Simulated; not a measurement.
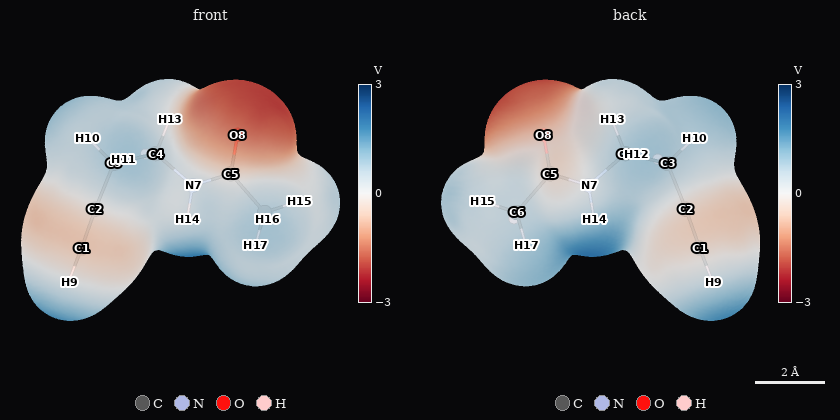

Figure. C₆H₉NO (SMILES C#CCCNC(C)=O). The electrostatic potential painted on the density surface at 0.002 e/bohr³, seen from the front and from behind; the colour scale runs from red (negative) to blue (positive).

Geometry: PBE-D3(BJ)/def2-SVP.

Computed with isolated molecule in a Gaussian basis; Kohn-Sham density functional theory, functional PBE0.

```yaml
atoms:
  - { symbol: C, position_ang: [1.0469, 3.6892, 0.3315] }
  - { symbol: C, position_ang: [0.5754, 2.6402, 0.7491] }
  - { symbol: C, position_ang: [0.0034, 1.3666, 1.1787] }
  - { symbol: C, position_ang: [-0.1686, 0.3672, 0.0114] }
  - { symbol: C, position_ang: [-2.3116, 0.4536, -1.2067] }
  - { symbol: C, position_ang: [-3.0961, 1.1759, -2.2925] }
  - { symbol: N, position_ang: [-1.0115, 0.8788, -1.0452] }
  - { symbol: O, position_ang: [-2.8030, -0.4489, -0.5323] }
  - { symbol: H, position_ang: [1.4705, 4.6232, -0.0095] }
  - { symbol: H, position_ang: [0.6493, 0.9080, 1.9591] }
  - { symbol: H, position_ang: [-0.9874, 1.5412, 1.6516] }
  - { symbol: H, position_ang: [0.8292, 0.0956, -0.3940] }
  - { symbol: H, position_ang: [-0.6628, -0.5518, 0.3835] }
  - { symbol: H, position_ang: [-0.6865, 1.6996, -1.5588] }
  - { symbol: H, position_ang: [-3.5202, 0.4214, -2.9832] }
  - { symbol: H, position_ang: [-3.9530, 1.6995, -1.8234] }
  - { symbol: H, position_ang: [-2.5004, 1.9076, -2.8727] }
```

### Describe the electrostatic potential map.

The most negative region (about −2.1 V) lies over O8, the most positive (about +2.0 V) over H14. O8 is a likely acceptor of a hydrogen bond.

The run behind this (17 atoms in its input) took 11 s of wall time on 2 threads of Intel Xeon at 2.7 GHz. Launch command: `dft run input.yaml --threads 2 --pin off --max-ram 5220MiB --events-out events.jsonl --progress --plain --runs-dir runs`. The host was shared, and the program was a development build.
